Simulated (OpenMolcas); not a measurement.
# HF/STO-3G (PCM dimethylsulfoxide) run of CH3BN2 (SMILES NB1C=N1)

What is the energy difference between two shapes of CH3BN2 at HF/STO-3G (PCM dimethylsulfoxide)? 

The results are computed with OpenMolcas 26.06.

5 further runs of the same task are left out: 1 that didn't finish, 4 set aside as unsound or not needed.

## 1. The structure to begin with

CH3BN2 has 7 atoms, charge 0, and is taken as a singlet. As SMILES, `NB1C=N1`. The coordinates come from a GFN2-xTB relaxation.

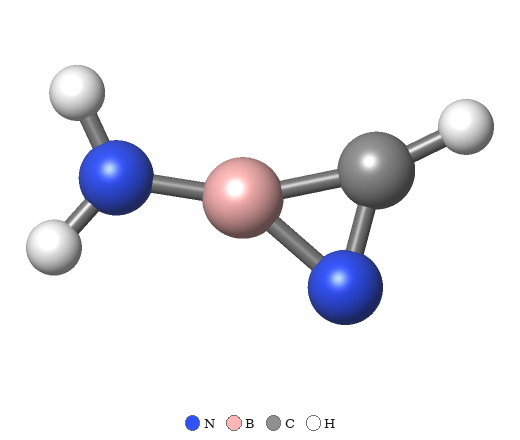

The structure, seen from a chosen angle (nitrogen blue, boron pink, carbon grey, hydrogen white).

## 2. Energy and forces at HF/STO-3G (PCM dimethylsulfoxide)

Contents of mol.input:

```
* CH3BN2 Hartree-Fock
&GATEWAY
COORD
7
bohr
N     -1.40472791     2.06962805     0.21718622
B     -0.11291114    -0.15476857    -0.16540773
C      1.86761633    -2.07406891     0.07148834
N      0.00308025    -2.60825669    -1.43373521
H     -3.06196103     2.45537785    -0.62848511
H     -0.80957757     3.45218948     1.37606077
H      3.51848107    -3.14012011     0.56289272
BASIS=STO-3G
GROUP=NoSym
RF-INPUT
PCM-Model
Solvent=dimethylsulfoxide
End of RF-Input
&SEWARD
&SCF
PRORBITALS=1 2
&ALASKA
```

The run is started by

```bash
$ export MOLCAS_MEM=1860
$ pymolcas mol.input > mol.log
```

The program printed:

```text
--- Start Module: gateway ---
[...]
--- Stop Module: gateway /rc=_RC_ALL_IS_WELL_ ---
[...]
      Basis functions           23
[...]
--- Start Module: scf ---
[...]
       Convergence after  11 Iterations
[...]
::    Total SCF energy                               -170.9921656928
[...]
      Total spin, S                                     0.0000000000
[...]
      Total electronic charge=   28.000000
      Total            charge=   -0.000000
[...]
      Dipole Moment (debye):
      Origin of the operator (angstrom)=    0.0116   -0.3070   -0.1633
                   X=  7.8425E-02               Y=  2.4402E+00               Z=  1.4157E+00           Total=  2.8222E+00
      Quadrupole Moment (debye*angstrom):
[...]
--- Stop Module: scf /rc=_RC_ALL_IS_WELL_ ---
[...]
--- Start Module: alaska ---
[...]
 *              Molecular gradients               *
 **************************************************
  Irreducible representation: a
 ------------------------------------------------------------------------------------------
                              X                       Y                       Z
 ------------------------------------------------------------------------------------------
  N1               -1.02765115923025E-02    2.02071877768386E-02    4.53599687166117E-03
  B2               -2.45184022873387E-02    2.16435199125025E-02   -4.36644089284000E-03
  C3                1.56840677884400E-02   -3.27710096598290E-02   -7.67574051838960E-03
  N4                2.21939913881988E-02    1.06960515764776E-03    1.50545623044405E-02
  H5                1.39294793723770E-02   -3.49155436634829E-03    7.22238154914523E-03
  H6               -5.83281890240051E-03   -1.09051459245904E-02   -9.80866844272144E-03
  H7               -1.10695910939516E-02    3.71103444389220E-03   -5.11732322753788E-03
 ------------------------------------------------------------------------------------------
--- Stop Module: alaska /rc=_RC_ALL_IS_WELL_ ---
[...]
```

Wall time 2.8 s (1 thread of Arm Neoverse V2, shared host); peak memory 0.37 GiB.

## 3. The distorted shape at the same level

Contents of mol.input:

```
* CH3BN2 Hartree-Fock
&GATEWAY
Coord
7
bohr
N     -1.18167598     2.06703157     0.21417967
B     -0.39339374    -0.18727186    -0.40765928
C      1.89180293    -2.10987166     0.21137343
N      0.08201033    -2.58949738    -1.46099451
H     -3.11866983     2.36887185    -0.39493575
H     -0.85004983     3.31990109     1.36209191
H      3.45951595    -3.03470173     0.67885765
Basis=STO-3G
Group=NoSym
RF-Input
PCM-Model
Solvent=dimethylsulfoxide
End of RF-Input
&SEWARD
&SCF
PrOrbitals=1 2
&ALASKA
```

The run is started by

```bash
$ export MOLCAS_MEM=1860
$ pymolcas mol.input > mol.log
```

The program printed:

```text
--- Start Module: gateway ---
[...]
--- Stop Module: gateway /rc=_RC_ALL_IS_WELL_ ---
[...]
      Basis functions           23
[...]
--- Start Module: scf ---
[...]
       Convergence after  12 Iterations
[...]
::    Total SCF energy                               -170.9146612998
[...]
      Total spin, S                                     0.0000000000
[...]
      Total electronic charge=   28.000000
      Total            charge=   -0.000000
[...]
      Dipole Moment (debye):
      Origin of the operator (angstrom)=    0.0241   -0.3136   -0.1738
                   X= -8.8623E-01               Y=  2.8689E+00               Z=  1.7033E+00           Total=  3.4521E+00
      Quadrupole Moment (debye*angstrom):
[...]
--- Stop Module: scf /rc=_RC_ALL_IS_WELL_ ---
[...]
--- Start Module: alaska ---
[...]
 *              Molecular gradients               *
 **************************************************
  Irreducible representation: a
 ------------------------------------------------------------------------------------------
                              X                       Y                       Z
 ------------------------------------------------------------------------------------------
  N1                1.74964236170578E-01    3.37827046434054E-02    1.26576469178394E-01
  B2               -1.57287679853468E-01    9.19023086814303E-02   -6.28259652400591E-02
  C3                1.70797843610936E-01   -1.33372753402711E-01    5.20477551398262E-02
  N4                2.78109915324087E-03    5.16691565785656E-02    2.88170145003477E-02
  H5               -5.22923371724691E-02   -1.92711836861836E-03   -1.13622689854800E-02
  H6               -5.49285266497909E-02   -1.00386245620567E-01   -1.09674066673110E-01
  H7               -8.31842614213620E-02    5.79403376163161E-02   -2.37188369575919E-02
 ------------------------------------------------------------------------------------------
--- Stop Module: alaska /rc=_RC_ALL_IS_WELL_ ---
[...]
```

It took 2.8 s on 1 thread of Arm Neoverse V2, shared host; peak memory 0.37 GiB.

## 4. Results

Level: HF/STO-3G (PCM dimethylsulfoxide).

| quantity | value |
| --- | --- |
| first shape: total energy | -170.99217 Eh |
| first shape: dipole moment | 2.82 D |
| first shape: HOMO energy | -8.14 eV |
| first shape: LUMO energy | 8.25 eV |
| first shape: HOMO–LUMO gap | 16.39 eV |
| first shape: largest force on an atom | 1.909 eV/Å |
| distorted shape: total energy | -170.91466 Eh |
| distorted shape: dipole moment | 3.45 D |
| distorted shape: HOMO energy | -6.87 eV |
| distorted shape: LUMO energy | 8.22 eV |
| distorted shape: HOMO–LUMO gap | 15.09 eV |
| distorted shape: largest force on an atom | 11.460 eV/Å |
| energy change with the atoms displaced | 2.109 eV |

What this shows: With the atoms displaced the energy rises by 2.11 eV (203 kJ/mol). The first shape isn't relaxed at this level, so the change isn't measured from a minimum. The minimal basis adds a large error of its own. The largest force (first shape) is 1.91 eV/Å: the shape isn't a stationary point for this species at this level. Mulliken charges (first shape) run from -0.52 on N1 to +0.41 on B2. Mulliken charges (distorted shape) run from -0.54 on N1 to +0.46 on B2; they depend strongly on the basis.
